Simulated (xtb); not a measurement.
Run report: C$_{4}$H$_{9}$CuNP, frequency calculation (part 1 of 2)

C$_{4}$H$_{9}$CuNP (Cu(PMe3)(CN)), computed with GFN2-xTB (xtb 6.7.1).

The geometry was optimised with GFN2-xTB.

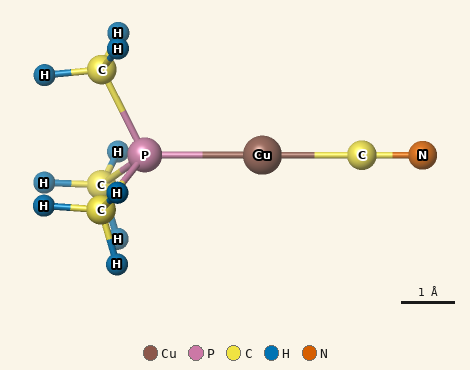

*The input geometry (ball-and-stick view, seen at a tilt). Sticks mark near contacts.*

Bond lengths as drawn: Cu–P 2.23 Å, C–Cu 1.89 Å, C–H 1.09 Å, C–N 1.15 Å and C–P 1.83 Å.

### Input file (coord)
```
$coord
      0.015004425430      0.008465973038     -4.176918345044  cu
     -0.003099150844     -0.003004664538      0.043690468001  p
     -1.820316484068      2.506362656352      1.595420177977  c
     -1.275413956032     -2.830771940167      1.590658068142  c
      3.074074178712      0.309971776222      1.605851466184  c
     -1.702870005423      2.332791311806      3.644110064206  h
     -3.788333962037      2.382717876018      1.004143770842  h
     -1.080167452836      4.337337195764      1.014404983699  h
     -3.229636433292     -3.103157063770      1.003633544789  h
     -0.184097119061     -4.474285648015      1.002688681726  h
     -1.189998335199     -2.642574115415      3.639669207813  h
      4.290547576918     -1.245650769570      1.024420532160  h
      3.953760586987      2.077186956189      1.021963888198  h
      2.858683195028      0.289657220383      3.653861051009  h
      0.035394570314      0.023300323117     -7.742755953168  c
      0.046468365405      0.031652912587     -9.924841606535  n
$end
```

### File xcontrol
```
$chrg 0
$spin 0
$hess
   sccacc=3
$end
```

Run on 1 thread of AMD EPYC (Zen 3), 189 GiB of memory available, shared host.

Command:
```bash
xtb coord -I xcontrol --gfn 2 --hess > out.txt 2> xtb.err
```

### Output
```
* xtb version 6.7.1
   ID    Z sym.   atoms
    1   29 cu     1
    2   15 p      2
    3    6 c      3-5, 15
    4    1 h      6-14
    5    7 n      16

           -------------------------------------------------
          |                Calculation Setup                |
           -------------------------------------------------

          program call               : xtb coord -I xcontrol --gfn 2 --hess
          coordinate file            : coord
          omp threads                :                     1

           -------------------------------------------------
          |                 G F N 2 - x T B                 |
           -------------------------------------------------

      * Hamiltonian:
        H0-scaling (s, p, d)           1.850000    2.230000    2.230000
        zeta-weighting                 0.500000
      * Dispersion:
        s8                             2.700000
        a1                             0.520000
        a2                             5.000000
        s9                             5.000000
      * Repulsion:
        kExp                           1.500000    1.000000
        rExp                           1.000000
      * Coulomb:
        alpha                          2.000000
        third order                    shell-resolved
        anisotropic                    true
        a3                             3.000000
        a5                             4.000000
        cn-shift                       1.200000
        cn-exp                         4.000000
        max-rad                        5.000000

          ...................................................
          :                      SETUP                      :
          :.................................................:
          :  # basis functions                  49          :
          :  # atomic orbitals                  47          :
          :  # shells                           25          :
          :  # electrons                        46          :
          :  max. iterations                   250          :
          :  Hamiltonian                  GFN2-xTB          :
          :  restarted?                      false          :
          :  GBSA solvation                  false          :
          :  PC potential                    false          :
          :  electronic temp.          300.0000000     K    :
          :  accuracy                    1.0000000          :
          :  -> integral cutoff          0.2500000E+02      :
          :  -> integral neglect         0.1000000E-07      :
          :  -> SCF convergence          0.1000000E-05 Eh   :
          :  -> wf. convergence          0.1000000E-03 e    :
          :  Broyden damping             0.4000000          :
          :  net charge                          0          :
          :  unpaired electrons                  0          :
          ...................................................

 iter      E             dE          RMSdq      gap      omega  full diag
   1    -22.6583711 -0.226584E+02  0.711E+00    4.86       0.0  T
   2    -22.6912093 -0.328383E-01  0.532E+00    4.22       1.0  T
   3    -22.6784148  0.127945E-01  0.334E+00    3.87       1.0  T
   4    -22.7404587 -0.620439E-01  0.130E+00    3.66       1.0  T
   5    -22.7464604 -0.600172E-02  0.808E-01    3.61       1.0  T
   6    -22.7467865 -0.326044E-03  0.246E-01    3.59       1.0  T
   7    -22.7468119 -0.253956E-04  0.660E-02    3.51       1.0  T
   8    -22.7468355 -0.236341E-04  0.323E-02    3.51       1.0  T
   9    -22.7468375 -0.195065E-05  0.113E-02    3.51       2.2  T
  10    -22.7468376 -0.116509E-06  0.418E-03    3.51       6.0  T
  11    -22.7468376 -0.251828E-07  0.207E-03    3.51      12.1  T
  12    -22.7468376 -0.314896E-08  0.484E-04    3.51      51.6  T
  13    -22.7468376 -0.248603E-08  0.214E-04    3.51     116.7  T

   *** convergence criteria satisfied after 13 iterations ***

         #    Occupation            Energy/Eh            Energy/eV
      -------------------------------------------------------------
         1        2.0000           -0.7131775             -19.4065
       ...           ...                  ...                  ...
        17        2.0000           -0.4054385             -11.0325
        18        2.0000           -0.3515790              -9.5670
        19        2.0000           -0.3448407              -9.3836
        20        2.0000           -0.3448385              -9.3835
        21        2.0000           -0.3226833              -8.7807
        22        2.0000           -0.3198221              -8.7028
        23        2.0000           -0.3198214              -8.7028 (HOMO)
        24                         -0.1909592              -5.1963 (LUMO)
        25                         -0.1909236              -5.1953
        26                         -0.1459785              -3.9723
        27                         -0.1459617              -3.9718
        28                         -0.0352893              -0.9603
       ...                                ...                  ...
        47                          1.0790265              29.3618
      -------------------------------------------------------------
                  HL-Gap            0.1288622 Eh            3.5065 eV
             Fermi-level           -0.2553903 Eh           -6.9495 eV

 SCC (total)                   0 d,  0 h,  0 min,  0.051 sec
 SCC setup                      ...        0 min,  0.000 sec (  0.844%)
 Dispersion                     ...        0 min,  0.000 sec (  0.685%)
 classical contributions        ...        0 min,  0.000 sec (  0.128%)
 integral evaluation            ...        0 min,  0.017 sec ( 32.912%)
 iterations                     ...        0 min,  0.023 sec ( 44.420%)
 molecular gradient             ...        0 min,  0.010 sec ( 20.316%)
 printout                       ...        0 min,  0.000 sec (  0.563%)

         :::::::::::::::::::::::::::::::::::::::::::::::::::::
         ::                     SUMMARY                     ::
         :::::::::::::::::::::::::::::::::::::::::::::::::::::
         :: total energy             -22.455552456876 Eh    ::
         :: gradient norm              0.000072157107 Eh/a0 ::
         :: HOMO-LUMO gap              3.506518813220 eV    ::
         ::.................................................::
         :: SCC energy               -22.746802330644 Eh    ::
         :: -> isotropic ES            0.024266156877 Eh    ::
         :: -> anisotropic ES          0.007528537567 Eh    ::
         :: -> anisotropic XC         -0.003398889491 Eh    ::
         :: -> dispersion             -0.011072176015 Eh    ::
         :: repulsion energy           0.291249873768 Eh    ::
         :: add. restraining           0.000000000000 Eh    ::
         :: total charge               0.000000000000 e     ::
         :::::::::::::::::::::::::::::::::::::::::::::::::::::

           -------------------------------------------------
          |                Numerical Hessian                |
           -------------------------------------------------
step length          :   0.00500
SCC accuracy         :   3.00000
Hessian scale factor :   1.00000
frozen atoms in %    :   0.00000    0
RMS gradient         :   0.00007
estimated CPU  time      0.03 min

writing file <hessian>.

 projected vibrational frequencies (cm⁻¹)
eigval :       -0.00    -0.00     0.00     0.00     0.00     0.00
eigval :       42.25    42.50   119.14   119.29   152.16   174.77
eigval :      192.98   193.31   242.13   242.72   285.65   285.72
eigval :      329.82   438.07   710.71   758.90   759.07   782.36
eigval :      831.15   831.33   917.57   918.07   948.73  1320.94
eigval :     1320.99  1326.35  1414.73  1429.03  1429.31  1433.87
eigval :     1434.20  1445.58  2297.36  2983.68  2983.87  2989.74
eigval :     2999.70  3004.92  3005.70  3007.36  3007.61  3008.25
           -------------------------------------------------
          |                Property Printout                |
           -------------------------------------------------

    * Orbital Energies and Occupations

         #    Occupation            Energy/Eh            Energy/eV
      -------------------------------------------------------------
         1        2.0000           -0.7131780             -19.4066
       ...           ...                  ...                  ...
        11        2.0000           -0.5046276             -13.7316
        12        2.0000           -0.4757327             -12.9453
        13        2.0000           -0.4752869             -12.9332
        14        2.0000           -0.4752786             -12.9330
        15        2.0000           -0.4365887             -11.8802
        16        2.0000           -0.4054368             -11.0325
        17        2.0000           -0.4054368             -11.0325
        18        2.0000           -0.3515772              -9.5669
        19        2.0000           -0.3448407              -9.3836
        20        2.0000           -0.3448385              -9.3835
        21        2.0000           -0.3226825              -8.7806
        22        2.0000           -0.3198221              -8.7028
        23        2.0000           -0.3198214              -8.7028 (HOMO)
        24                         -0.1909593              -5.1963 (LUMO)
        25                         -0.1909238              -5.1953
        26                         -0.1459773              -3.9722
        27                         -0.1459605              -3.9718
        28                         -0.0352899              -0.9603
        29                          0.0004727               0.0129
        30                          0.0005329               0.0145
        31                          0.0581216               1.5816
        32                          0.0908914               2.4733
        33                          0.0911767               2.4810
        34                          0.1072745               2.9191
       ...                                ...                  ...
        47                          1.0790278              29.3618
      -------------------------------------------------------------
                  HL-Gap            0.1288621 Eh            3.5065 eV
             Fermi-level           -0.2553904 Eh           -6.9495 eV

     #   Z          covCN         q      C6AA      α(0)
     1  29 cu       1.797    -0.069   150.576    27.941
     2  15 p        3.715     0.039   158.496    22.615
     3   6 c        3.700    -0.109    22.760     6.823
     4   6 c        3.700    -0.109    22.760     6.823
     5   6 c        3.700    -0.109    22.760     6.823
     6   1 h        0.926     0.070     2.085     2.258
     7   1 h        0.926     0.072     2.065     2.247
     8   1 h        0.926     0.072     2.064     2.247
     9   1 h        0.926     0.072     2.065     2.247
    10   1 h        0.926     0.072     2.065     2.247
    11   1 h        0.926     0.070     2.085     2.258
    12   1 h        0.926     0.072     2.065     2.247
    13   1 h        0.926     0.072     2.065     2.247
    14   1 h        0.926     0.070     2.085     2.258
    15   6 c        1.782     0.006    31.077     9.011
    16   7 n        0.911    -0.290    27.482     7.582

 Mol. C6AA /au·bohr⁶  :       3881.262926
 Mol. C8AA /au·bohr⁸  :     142046.127492
 Mol. α(0) /au        :        107.873259

Wiberg/Mayer (AO) data.
largest (>0.10) Wiberg bond orders for each atom

 ---------------------------------------------------------------------------
     #   Z sym  total        # sym  WBO       # sym  WBO       # sym  WBO
```
